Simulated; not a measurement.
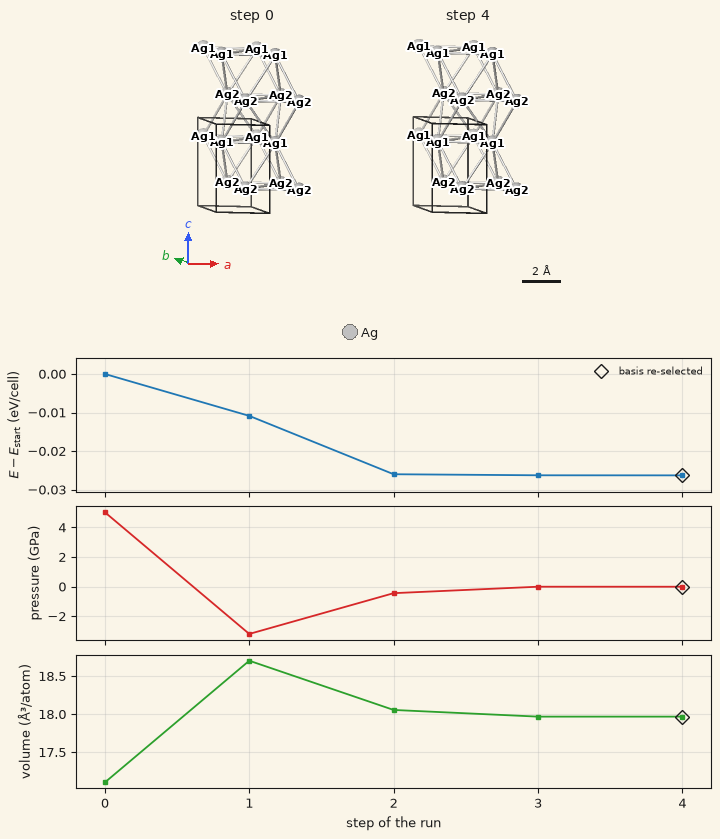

First and last geometry of a relaxation of a crystal of Ag (built on the hcp type) (coarse preliminary run), with the history of the run. A ball-and-stick model of the cell of the calculation, repeated 2 × 2 × 2 with one cell outlined, seen slightly off an axis.

The calculation used DFT PBE, scalar-relativistic, plane waves, PAW.

The input:
```yaml
crystal:
  lattice:
    - [2.8918669462, 0.0, 0.0]
    - [-1.4459334731, 2.5044302398, 0.0]
    - [0.0, 0.0, 4.7233826788]
  atoms:
    - { symbol: Ag, position: [0.3333333333, 0.6666666667, 0.75] }
    - { symbol: Ag, position: [0.6666666667, 0.3333333333, 0.25] }
basis:
  ecutwfc: 600
  ecutrho_ratio: 5
kpoints:
  mp_grid: { grid: [8, 8, 4] }
hamiltonian:
  xc: pbe
scf:
  occupations: { method: gaussian, width: 0.05 }
output:
  forces: true
  stress: true
  eigenvalues: true
relax:
  f_tol: 0.03
  max_steps: 60
  cell: { stress_tol: 0.3 }
```

Question: Did the run converge, and what did it change?

Answer: It converged. No atom moves by more than 0.005 Å relative to the cell. The drawn cell changes as follows: a = b 2.892 → 2.953 Å (+2.1 %), c 4.723 → 4.759 Å (+0.8 %); the volume changes by +5.1 %. Near-neighbour distances that change, for instance: Ag1–Ag1 2.892 → 2.953 Å, Ag1–Ag2 2.892 → 2.927 Å. The space group stays P6_3/mmc (No. 194). After 3 accepted moves (4 points after the start) the energy has fallen by 26.3 meV per cell of the calculation. All forces vanish by symmetry, so only the cell relaxes. The pressure goes from 5.03 to 0.00 GPa. At 1 point the geometry stayed and the basis and grid were re-selected for the new cell (energy shift of less than 0.05 meV per cell of the calculation at most each time).

```json
{"step": "0", "E − E(0), meV/atom": "0.00", "pressure, GPa": "5.03", "volume, Å³/atom": "17.104", "note": ""}
{"step": "1", "E − E(0), meV/atom": "-5.43", "pressure, GPa": "-3.19", "volume, Å³/atom": "18.703", "note": ""}
{"step": "2", "E − E(0), meV/atom": "-13.00", "pressure, GPa": "-0.44", "volume, Å³/atom": "18.056", "note": ""}
{"step": "3", "E − E(0), meV/atom": "-13.13", "pressure, GPa": "0.00", "volume, Å³/atom": "17.968", "note": ""}
{"step": "4", "E − E(0), meV/atom": "-13.14", "pressure, GPa": "0.00", "volume, Å³/atom": "17.968", "note": "same geometry, new basis"}
```

Time and hardware: the PBE cell relaxation behind this (2 atoms in its input) took 2.3 s on 4 threads (processor not recorded). The program was a development build.
